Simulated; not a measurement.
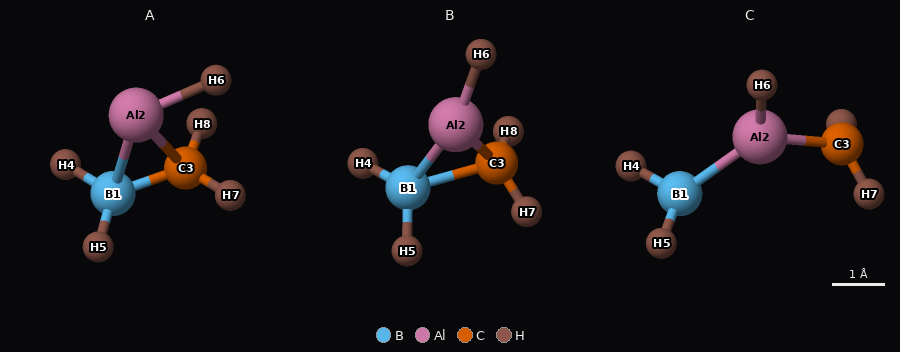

3 geometries from one relaxation of CH5AlB (charge −1), in shuffled order. A ball-and-stick model, seen from a free direction.

The run was meant to prepare an end point of a later path (torsion) calculation, from a guessed geometry; whether the relaxed structure still is that end point isn't judged here.

The calculation used an electronic-structure code, RKS PBE/def2-SVP. Settings: no spin polarisation; force threshold 0.015 eV/Å; at most 40 steps.

Order the frames from highest to lowest energy.

C, B, A. They are steps 0, 8, 18, at +247.4 kJ/mol, +69.6 kJ/mol relative to the last. Over 18 geometry steps the energy falls by 247.4 kJ/mol. Largest force component: 1.5 eV/Å at the start, 0.0046 eV/Å at the end. C3 moves most after the best rigid fit: 1.19 Å. Largest moves by element: C 1.19 Å, H 1.14 Å, Al 1.02 Å, B 0.73 Å. Near-neighbour distances that change, for instance: B1–C3 3.317 → 1.495 Å, Al2–C3 1.896 → 2.337 Å, B1–Al2 2.013 → 2.387 Å, Al2–H6 1.651 → 1.693 Å. New bonds form: B1–C3 (3.32 → 1.50 Å). Among the angles between lasting bonds that change: B1–Al2–C3 116.1° → 36.9°, C3–Al2–H6 116.8° → 80.7°, Al2–B1–H4 120.0° → 102.2°. Cost: 38 s on 1 thread of Arm Neoverse V1, on a shared host, peak memory 0.14 GiB.

Limits of the set-up: the basis has no diffuse functions, which an anion needs.
